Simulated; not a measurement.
# HfSi2O6: a trial structure relaxed

The task: take a trial cell of HfSi2O6 to zero force and stress.

Method: DFT PBE, scalar-relativistic, plane waves, PAW.

**1. The starting structure**

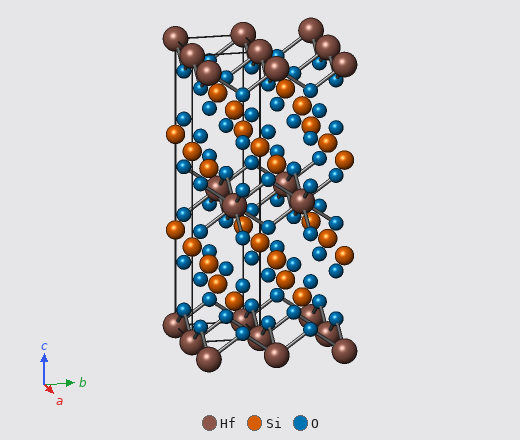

The starting structure, seen slightly off an axis (hafnium brown, silicon orange, oxygen blue). 2×2×1 cells are drawn. Atoms on the faces are drawn again on the opposite ones. The cell drawn here is the conventional one.

As a file:

```
CELL_PARAMETERS angstrom
-1.83237 1.83237 7.77410
1.83237 -1.83237 7.77410
1.83237 1.83237 -7.77410
ATOMIC_POSITIONS crystal
Hf 0.00000 0.00000 0.00000
Si 0.33333 0.33333 0.00000
Si 0.66667 0.66667 0.00000
O 0.91667 0.41667 0.50000
O 0.25000 0.75000 0.50000
O 0.58333 0.08333 0.50000
O 0.75000 0.25000 0.50000
O 0.08333 0.58333 0.50000
O 0.41667 0.91667 0.50000
```

The start is an ordering of an alloy on its end members' structure types: elements ordered on the sites of the HfO2 type, Hf/Si on Hf (I4/mmm, No. 139).

**2. A first look at the guess**

File input.yaml:

```yaml
crystal:
  lattice:
    - [-1.83237345, 1.83237345, 7.77410213]
    - [1.83237345, -1.83237345, 7.77410213]
    - [1.83237345, 1.83237345, -7.77410213]
  atoms:
    - { symbol: Hf, position: [0.0, 0.0, 0.0] }
    - { symbol: Si, position: [0.33333333, 0.33333333, 0.0] }
    - { symbol: Si, position: [0.66666667, 0.66666667, 0.0] }
    - { symbol: O, position: [0.91666667, 0.41666667, 0.5] }
    - { symbol: O, position: [0.25, 0.75, 0.5] }
    - { symbol: O, position: [0.58333333, 0.08333333, 0.5] }
    - { symbol: O, position: [0.75, 0.25, 0.5] }
    - { symbol: O, position: [0.08333333, 0.58333333, 0.5] }
    - { symbol: O, position: [0.41666667, 0.91666667, 0.5] }
basis:
  ecutwfc: 420
kpoints:
  mp_grid: { grid: [6, 6, 6] }
hamiltonian:
  xc: pbe
scf:
  occupations: { method: gaussian, width: 0.1 }
  lower_state_search: "off"
output:
  forces: true
  stress: true
  eigenvalues: true
```

On the command line:

```
$ dft run input.yaml --threads 1 --pin off --max-ram 2560MiB --backend cpu --events-out ev --progress --plain --runs-dir out
```

The session goes on with these runs: a loose first relaxation; relaxation on the finer mesh.

What does the calculation give? Wanted: conventional cell; volume; energy over the elements; gap on the mesh.

As calculated:

| quantity | value |
| --- | --- |
| symmetry at the end (tolerance 0.02 Å) | space group I4/mmm (No. 139) |
| conventional cell | a = 3.370 Å, b = 3.370 Å, c = 14.470 Å, α = 90.00°, β = 90.00°, γ = 90.00° |
| volume | 9.13 Å³/atom |
| energy over the elements (uncorrected; H, N, O, F and Cl as molecules) | -1.99 eV/atom |
| gap on the mesh | 0.38 eV |

**Reading.** The space group I4/mmm (No. 139) is kept, and the volume per atom shrinks by 21.3 % from the first guess. A negative formation energy is needed for stability but isn't enough; other structures and compounds were not set against it here. No finished test with a distortion of lower symmetry is shown, so the end may be a saddle point. These runs have no spin-orbit coupling; with Hf it would split and shift bands.

Wall-clock times with 9 atoms in the input, where recorded: PBE single point, 10 s; PBE cell relaxation (2 runs), 87 s to 2.4 min each. They ran on one thread of Intel Xeon at 2.7 GHz. Each time covers all that its run computed. The hosts were shared, and the program was a development build.
